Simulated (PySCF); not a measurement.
**C2H5ClSi (SMILES ClC1C[SiH2]1): TPSSh/aug-cc-pVDZ**

Aim: the vertical singlet–triplet gap of C2H5ClSi at TPSSh/aug-cc-pVDZ, from 2 runs. The job is set up through a Python script.

Program for the calculation: PySCF 2.14.0.

## Step 1: Starting point

C2H5ClSi has 9 atoms, charge 0, and is taken as a singlet. SMILES: `ClC1C[SiH2]1`. The coordinates come from a PBE0-D4/def2-TZVP relaxation.

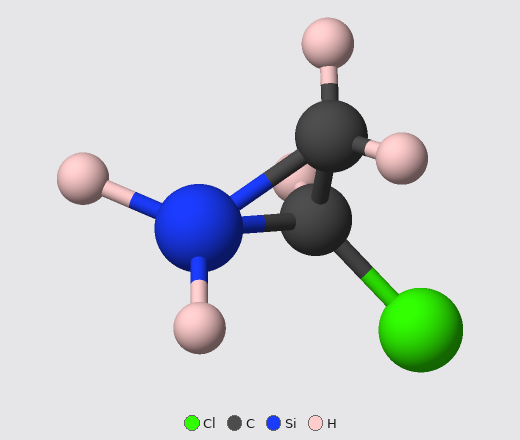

The structure, seen from a chosen angle (chlorine green, carbon dark grey, silicon blue, hydrogen pink).

## Step 2: The energy at TPSSh/aug-cc-pVDZ

Contents of start.xyz:

```xyz
9

Cl    -0.610200    -0.416600    -2.254300
C     -0.442600     0.373500    -0.689900
C      0.930400     0.305100    -0.014300
Si    -0.417500    -0.575100     0.903900
H     -0.899600     1.356600    -0.714500
H      1.659300    -0.322300    -0.518200
H      1.345700     1.248900     0.324100
H     -0.452800    -2.048100     0.838700
H     -1.023900     0.031800     2.107300
```

Contents of job.py:

```python
from pyscf import gto, dft

mol = gto.M(
    atom='start.xyz',
    basis='aug-cc-pvdz',
    max_memory=1860,
    verbose=3,
    spin=0,
)

ks = dft.RKS(mol, xc='tpssh')
ks.conv_tol = 1e-10
ks.grids.level = 5
ks.kernel()
if not ks.converged:
    ks = ks.newton().run(ks.mo_coeff, ks.mo_occ)

e_final = ks.e_tot
print('E = %.10f Eh' % e_final)
```

The run is started by

```bash
$ OMP_NUM_THREADS=1 python job.py
```

Standard output:

```text
converged SCF energy = -828.919532572376
E = -828.9195325724 Eh
```

Run time: 86 s. Hardware: 1 thread of Arm Neoverse V2, shared host; peak memory 1.1 GiB.

## Step 3: The triplet

Contents of run.py:

```python
from pyscf import gto, dft

system = gto.M(
    atom=[
    ('Cl', (-0.610200, -0.416600, -2.254300)),
    ('C', (-0.442600, 0.373500, -0.689900)),
    ('C', (0.930400, 0.305100, -0.014300)),
    ('Si', (-0.417500, -0.575100, 0.903900)),
    ('H', (-0.899600, 1.356600, -0.714500)),
    ('H', (1.659300, -0.322300, -0.518200)),
    ('H', (1.345700, 1.248900, 0.324100)),
    ('H', (-0.452800, -2.048100, 0.838700)),
    ('H', (-1.023900, 0.031800, 2.107300)),
],
    spin=2,
    charge=0,
    max_memory=1860,
    verbose=3,
    basis='aug-cc-pvdz',
)

calc0 = dft.UKS(system, xc='tpssh')
calc0.grids.level = 5
calc0.conv_tol = 1e-10
calc0.kernel()
if not calc0.converged:
    calc0 = calc0.newton().run(calc0.mo_coeff, calc0.mo_occ)

etot = calc0.e_tot
print('E = %.10f Eh' % etot)
```

The run is started by

```bash
$ OMP_NUM_THREADS=1 python run.py
```

Standard output:

```text
WARN: HOMO -0.0671405055190135 >= LUMO -0.274958584491491

WARN: HOMO -0.0690261922479491 >= LUMO -0.189558449765048

WARN: HOMO -0.0731947790702798 >= LUMO -0.208879566953481

WARN: HOMO -0.0770890784813099 >= LUMO -0.21185923901213

WARN: HOMO -0.0806225616340588 >= LUMO -0.211317923349827

WARN: HOMO -0.0801646914538603 >= LUMO -0.208907341092327

WARN: HOMO -0.0809646635594006 >= LUMO -0.209623292336375

WARN: HOMO -0.0815232689434993 >= LUMO -0.209521491695577

WARN: HOMO -0.0816502177672063 >= LUMO -0.209474904334157

WARN: HOMO -0.0817454859698552 >= LUMO -0.209705085956772

WARN: HOMO -0.0817362257154883 >= LUMO -0.209698595548842

WARN: HOMO -0.081754338276069 >= LUMO -0.209725729267739

WARN: HOMO -0.0817588732753007 >= LUMO -0.209734972929815

WARN: HOMO -0.0817595598227645 >= LUMO -0.209737423666677

WARN: HOMO -0.0817598496798251 >= LUMO -0.209736072525524

WARN: HOMO -0.0817587698778142 >= LUMO -0.209735281335014

WARN: HOMO -0.0817597081070924 >= LUMO -0.209737025265389

converged SCF energy = -828.748399019127  <S^2> = 2.0067544  2S+1 = 3.0044996
E = -828.7483990191 Eh
```

It took 4.2 min on 1 thread of Arm Neoverse V2, shared host; peak memory 1.1 GiB.

## Step 4: Results

At TPSSh/aug-cc-pVDZ:

```
                                        quantity          value
                           singlet: total energy  -828.91953 Eh
                          singlet: dipole moment         2.05 D
                            singlet: HOMO energy       -6.41 eV
                            singlet: LUMO energy       -0.68 eV
                          singlet: HOMO–LUMO gap        5.73 eV
                           triplet: total energy  -828.74840 Eh
                          triplet: dipole moment         2.05 D
     triplet: HOMO energy (highest over α and β)       -2.22 eV
                                   triplet: ⟨S²⟩          2.007
vertical energy of the triplet above the singlet       4.657 eV
```

In words: At this shape the triplet lies 4.66 eV (449 kJ/mol) above the singlet. Mulliken charges (singlet) run from -0.42 on H7 to +0.77 on C3; in a basis this large or diffuse they mean little.
